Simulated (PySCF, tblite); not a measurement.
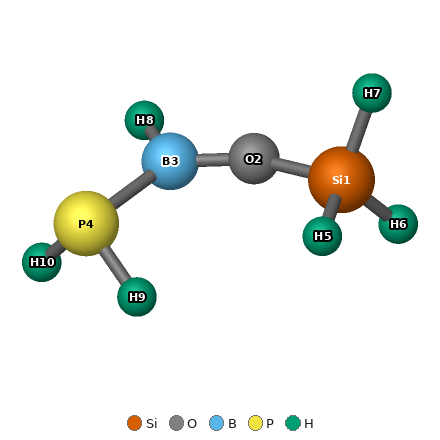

BSiPH₆O, SMILES [SiH3]OBP. Vertical core-electron binding energies by ΔSCF (SCAN, pcX-2 on the ionised atom, pcseg-1 elsewhere, spin-free X2C; PySCF, at a GFN2-xTB geometry (a minimum by its frequencies)), gas phase, against the vacuum level. One atom of each kind was ionised; within a panel, areas follow the number of like atoms and 2j + 1 (2p levels are split by first-order spin-orbit coupling, an approximation), each panel is scaled alone, Gaussians of 0.4 eV full width. Only the regions named are shown.

Question: Predict the P 2p and Si 2p photoelectron lines.

Answer:
```
   level  atoms  binding energy (eV)
 P 2p1/2     P4                136.9
 P 2p3/2     P4                136.0
Si 2p1/2    Si1                108.5
Si 2p3/2    Si1                107.9
```

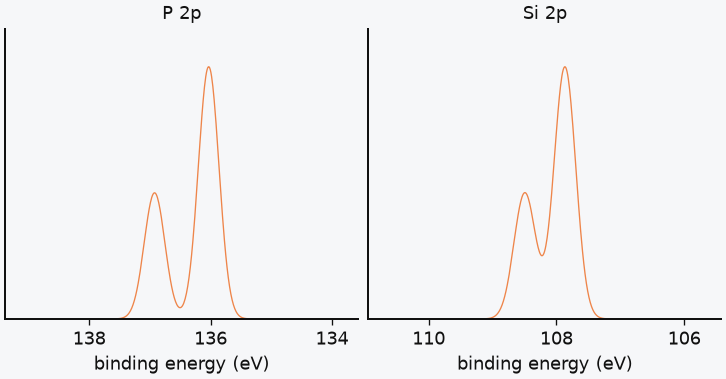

Caveats: one conformer of a flexible molecule; the tight-binding geometry is rougher than a DFT one and adds to the error.

Wall-clock with 10 atoms in the input: PySCF, 24 s, on one thread of Arm Neoverse V1. The hosts were shared, so the times are rough.
